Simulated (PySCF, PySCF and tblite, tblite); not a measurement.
# 3-fluoro-2-methylaniline (C₇H₈FN): a path driven as rotation about a bond, and NMR exchange, part 2 of 2

PySCF and tblite. Atoms count from 0. The steps go on from the part before.

## Step 8: Shieldings: PBE0/pcSseg-1

Job settings and geometry (Å):

```
{"job": {"kind": "nmr", "xc": "PBE0", "basis": "pcSseg-1", "pop": false}, "charge": 0, "multiplicity": 1}
C     -1.761887     0.808077     0.711849
C     -0.485356     0.371986     0.066588
C      0.202213    -0.769812     0.478690
N     -0.347017    -1.535257     1.555874
C      1.387441    -1.136913    -0.153201
C      1.902896    -0.385380    -1.191872
C      1.237430     0.751132    -1.616867
C      0.063833     1.102142    -0.980838
F     -0.586987     2.214175    -1.396897
H     -2.016773     0.122697     1.513550
H     -2.565760     0.826732    -0.022716
H     -1.655870     1.816083     1.110081
H     -0.529605    -2.486994     1.252477
H      0.316177    -1.587236     2.323144
H      1.908308    -2.025149     0.178451
H      2.822621    -0.682541    -1.671955
H      1.612407     1.359689    -2.424122
```

The program printed:

```text
coarse grid: 14712 points
cycle   1  E = -425.4986341142  dE =  1.538e+00  |g| = 5.725e-01  |ddm| = 4.075e+00
cycle   2  E = -425.4757656139  dE =  2.287e-02  |g| = 6.968e-01  |ddm| = 1.282e+00
cycle   3  E = -425.5661903495  dE = -9.042e-02  |g| = 9.326e-02  |ddm| = 6.624e-01
cycle   4  E = -425.5679018500  dE = -1.712e-03  |g| = 4.165e-02  |ddm| = 1.387e-01
cycle   5  E = -425.5683228495  dE = -4.210e-04  |g| = 1.244e-02  |ddm| = 5.089e-02
cycle   6  E = -425.5683585107  dE = -3.566e-05  |g| = 3.217e-03  |ddm| = 1.453e-02
cycle   7  E = -425.5683609699  dE = -2.459e-06  |g| = 8.232e-04  |ddm| = 4.598e-03
final grid: 144032 points
cycle   8  E = -425.6246078121  dE = -4.045e-05  |g| = 9.540e-03  |ddm| = 5.313e-02
cycle   9  E = -425.6245966579  dE =  1.115e-05  |g| = 1.263e-02  |ddm| = 2.381e-02
cycle  10  E = -425.6246282956  dE = -3.164e-05  |g| = 1.530e-03  |ddm| = 1.432e-02
cycle  11  E = -425.6246287151  dE = -4.195e-07  |g| = 2.315e-04  |ddm| = 1.744e-03
cycle  12  E = -425.6246287222  dE = -7.072e-09  |g| = 1.437e-04  |ddm| = 3.444e-04
cycle  13  E = -425.6246287274  dE = -5.198e-09  |g| = 2.760e-05  |ddm| = 1.798e-04
cycle  14  E = -425.6246287275  dE = -1.717e-10  |g| = 1.072e-05  |ddm| = 3.896e-05
converged SCF energy = -425.6246287275

GIAO shielding tensors (ppm)
atom      isotropic    diamagn.    paramagn.     s11        s22        s33       span
  0 C      175.030     242.900     -67.870    163.103    177.461    184.525     21.423
  1 C       52.367     260.269    -207.903    -17.334     16.618    157.816    175.150
  2 C       37.164     252.327    -215.163    -62.062     34.084    139.471    201.534
  3 N      216.974     314.617     -97.643    180.652    224.282    245.987     65.335
  4 C       55.785     252.798    -197.013    -41.313     52.649    156.021    197.334
  5 C       56.253     256.286    -200.032    -50.442     42.209    176.993    227.435
  6 C       68.443     257.839    -189.396    -16.262     53.378    168.213    184.474
  7 C       14.572     248.829    -234.258    -69.957     33.469     80.202    150.159
  8 F      286.227     476.946    -190.719    211.745    283.300    363.637    151.892
  9 H       27.600      29.355      -1.756     20.758     28.909     33.131     12.373
 10 H       29.554      27.834       1.720     24.639     27.661     36.361     11.722
 11 H       29.538      27.876       1.663     24.547     27.784     36.284     11.737
 12 H       29.293      31.014      -1.721     23.416     25.629     38.834     15.418
 13 H       29.300      31.022      -1.722     23.432     25.623     38.844     15.412
 14 H       24.473      32.195      -7.722     20.825     24.287     28.306      7.481
 15 H       24.396      30.234      -5.839     20.925     25.466     26.795      5.870
 16 H       24.553      30.277      -5.724     20.949     25.280     27.431      6.483
```

It took 22 s on 1 thread of Arm Neoverse V2, shared host; peak memory 0.88 GiB.

This run: HOMO -7.02 eV, LUMO -0.22 eV; dipole 2.52 D.

## Step 9: Single-point energy, saddle of leg 1: PBE0/pcSseg-1

Job settings and geometry (Å):

```
{"job": {"kind": "sp", "xc": "PBE0", "basis": "pcSseg-1", "pop": false}, "charge": 0, "multiplicity": 1}
C     -1.759868     0.844784     0.729233
C     -0.485249     0.409518     0.070873
C      0.157561    -0.775775     0.449700
N     -0.361238    -1.624971     1.472151
C      1.337326    -1.162371    -0.170773
C      1.897040    -0.387637    -1.170271
C      1.280151     0.786636    -1.561413
C      0.106116     1.159893    -0.935293
F     -0.488267     2.313125    -1.328037
H     -1.610010     0.979331     1.801493
H     -2.538412     0.093241     0.590092
H     -2.107303     1.783915     0.308511
H     -0.438181    -1.117081     2.348994
H     -1.297245    -1.938502     1.230742
H      1.803228    -2.080906     0.147782
H      2.814521    -0.696717    -1.646536
H      1.689830     1.413516    -2.337247
```

The program printed:

```text
coarse grid: 14712 points
cycle   1  E = -425.4967583042  dE =  1.537e+00  |g| = 5.742e-01  |ddm| = 4.059e+00
cycle   2  E = -425.4674270510  dE =  2.933e-02  |g| = 7.135e-01  |ddm| = 1.247e+00
cycle   3  E = -425.5639105854  dE = -9.648e-02  |g| = 1.101e-01  |ddm| = 6.887e-01
cycle   4  E = -425.5666370954  dE = -2.727e-03  |g| = 4.296e-02  |ddm| = 1.592e-01
cycle   5  E = -425.5671011468  dE = -4.641e-04  |g| = 1.207e-02  |ddm| = 5.504e-02
cycle   6  E = -425.5671329369  dE = -3.179e-05  |g| = 3.326e-03  |ddm| = 1.499e-02
cycle   7  E = -425.5671354483  dE = -2.511e-06  |g| = 7.887e-04  |ddm| = 4.184e-03
final grid: 144032 points
cycle   8  E = -425.6242223794  dE = -4.653e-05  |g| = 9.161e-03  |ddm| = 5.705e-02
cycle   9  E = -425.6242150366  dE =  7.343e-06  |g| = 1.141e-02  |ddm| = 2.174e-02
cycle  10  E = -425.6242419262  dE = -2.689e-05  |g| = 1.536e-03  |ddm| = 1.203e-02
cycle  11  E = -425.6242423198  dE = -3.935e-07  |g| = 2.265e-04  |ddm| = 1.718e-03
cycle  12  E = -425.6242423263  dE = -6.542e-09  |g| = 1.325e-04  |ddm| = 3.004e-04
cycle  13  E = -425.6242423306  dE = -4.327e-09  |g| = 2.935e-05  |ddm| = 1.702e-04
cycle  14  E = -425.6242423308  dE = -2.000e-10  |g| = 1.134e-05  |ddm| = 3.826e-05
converged SCF energy = -425.6242423308
```

Wall time 12 s (1 thread of Arm Neoverse V2, shared host); peak memory 0.69 GiB.

This run: HOMO -7.06 eV, LUMO -0.34 eV; dipole 1.16 D.

## Step 10: The path in numbers

Job settings and geometry (Å):

```
{"job": {"smiles": "Cc1c(N)cccc1F", "charge": 0, "mult": 1, "motion": "rotation", "what": "aryl amine", "atoms": [2, 3], "drives": [{"terms": [["t", [1, 2, 3, 12], 0.25], ["t", [1, 2, 3, 13], 0.25], ["t", [4, 2, 3, 12], 0.25], ["t", [4, 2, 3, 13], 0.25]], "by": 180, "n": 12}], "flip": [2, 3], "study": "path", "level": {"kind": "nmr", "xc": "PBE0", "basis": "pcSseg-1"}, "fields": [80, 90, 100], "first": 1, "seed": 510, "kind": "path"}, "charge": 0, "multiplicity": 1}
C     -2.495334     1.154719     0.870545
C     -1.183447     0.722359     0.283889
C     -0.545682    -0.452032     0.714676
N     -1.150372    -1.266875     1.649377
C      0.668885    -0.829544     0.141189
C      1.257207    -0.064258    -0.845377
C      0.648735     1.099418    -1.279944
C     -0.555317     1.461986    -0.704495
F     -1.146212     2.604487    -1.135194
H     -2.390524     1.373860     1.934776
H     -3.242258     0.370178     0.751949
H     -2.852958     2.051996     0.373657
H     -0.553228    -1.948191     2.088966
H     -1.812664    -0.830209     2.268376
H      1.146355    -1.737486     0.480432
H      2.197395    -0.372594    -1.276209
H      1.084168     1.719985    -2.045719
```

The program printed:

```text
stationary points (kcal/mol above the start)
  n  kind          group   xTB      DFT    lowest mode
  0  minimum      C1       0.00     0.00     127.1
  1  saddle       Cs       7.85     6.14    -294.2
  2  saddle       Cs       7.82     5.98    -322.6
  3  minimum      C1      -0.00     0.00     127.1

GFN2-xTB energies: T/K, barrier G, reaction G (kcal/mol), k forward, k back (1/s)
 150.00     7.17     0.00        180        182
 200.00     7.16     0.00   1.04e+05   1.04e+05
 250.00     7.18     0.00   4.72e+06   4.74e+06
 298.15     7.22     0.00   5.54e+07   5.56e+07
 350.00     7.28     0.00   3.66e+08   3.67e+08
 400.00     7.37     0.00   1.41e+09   1.42e+09
 500.00     7.59     0.00   9.27e+09   9.29e+09

PBE0/pcSseg-1 + D3(BJ) energies: T/K, barrier G, reaction G (kcal/mol), k forward, k back (1/s)
 150.00     5.33     0.00   7.41e+04   7.47e+04
 200.00     5.32     0.00   9.37e+06   9.43e+06
 250.00     5.34     0.00   1.72e+08   1.73e+08
 298.15     5.38     0.00   1.13e+09   1.13e+09
 350.00     5.45     0.00   4.75e+09   4.77e+09
 400.00     5.53     0.00   1.33e+10   1.33e+10
 500.00     5.75     0.00   5.56e+10   5.57e+10
```

Barriers by level (kcal/mol; entropies in cal/(mol K)). Zero-point and thermal terms come from xTB in every row. ΔG‡ leaves symmetry out; the rate counts one path and all 2 saddles; effective ΔG‡, where given, is the barrier that would give that rate by Eyring's equation alone:

| level | ΔE‡ | with zero-point | ΔH‡ | ΔS‡ | ΔG‡ (298 K) | ΔE of reaction | k at 298 K (1/s) | effective ΔG‡ |
| --- | --- | --- | --- | --- | --- | --- | --- | --- |
| GFN2-xTB | 7.82 | 7.26 | 7.10 | -0.4 | 7.22 | 0.00 | 5.5e+07 | 6.89 |
| PBE0/pcSseg-1 + D3(BJ) | 5.98 | 5.43 | 5.26 | -0.4 | 5.38 | 0.00 | 1.1e+09 | 5.10 |

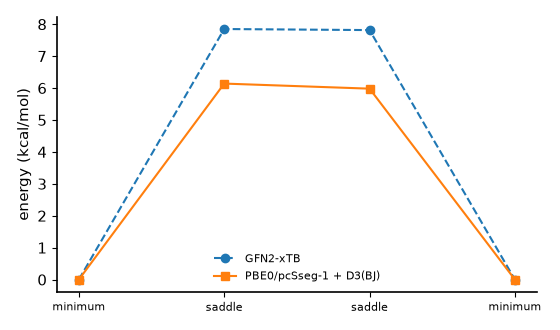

The xTB stationary points, at both levels.

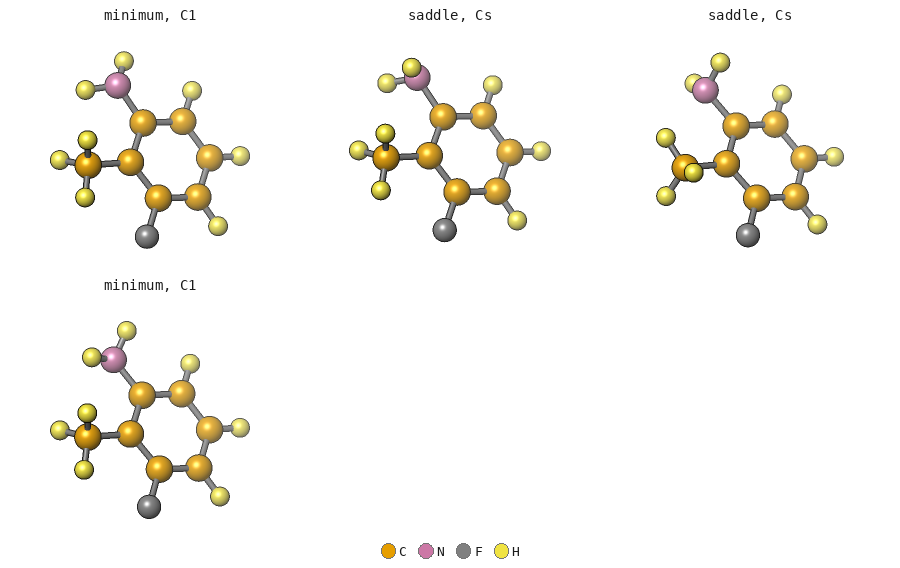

The stationary points in order.

Sites that the driver pairs across this motion, and where their lines would merge (no couplings; faster rotations or exchange between molecules can average them sooner):

| nucleus | sites: shielding (ppm) | proton frequency (MHz) | spread (Hz) | coalescence (K) | lines at 298 K |
| --- | --- | --- | --- | --- | --- |
| ¹H | H12: 28.16; H13: 28.33 | 80 | 14 | 107 | 1 |
| ¹H | H12: 28.16; H13: 28.33 | 90 | 16 | 107 | 1 |
| ¹H | H12: 28.16; H13: 28.33 | 100 | 18 | 108 | 1 |

## Step 11: What came out

This closing draws on all 2 parts.

```
                        quantity                              value
barrier (PBE0/pcSseg-1 + D3(BJ))   ΔE‡ 6.0, ΔG‡(298 K) 5.4 kcal/mol
              barrier (GFN2-xTB)                   ΔE‡ 7.8 kcal/mol
                   rate at 298 K                        1.1e+09 s⁻¹
                 end of the path  the start, renumbered or mirrored
           coalescence of ¹H H12                   108 K at 100 MHz
```

The barrier is 6.0 kcal/mol at the DFT level (xTB: 7.8); with thermal terms and the count of paths the DFT value gives a rate of 1.1e+09 s⁻¹ at 298 K. An error of 1.4 kcal/mol changes that rate tenfold. The ¹H lines of H12 and its partners, 18 Hz apart at 100 MHz, merge at 108 K, so by this path alone the exchange at 298 K is fast for them; other paths were not followed.
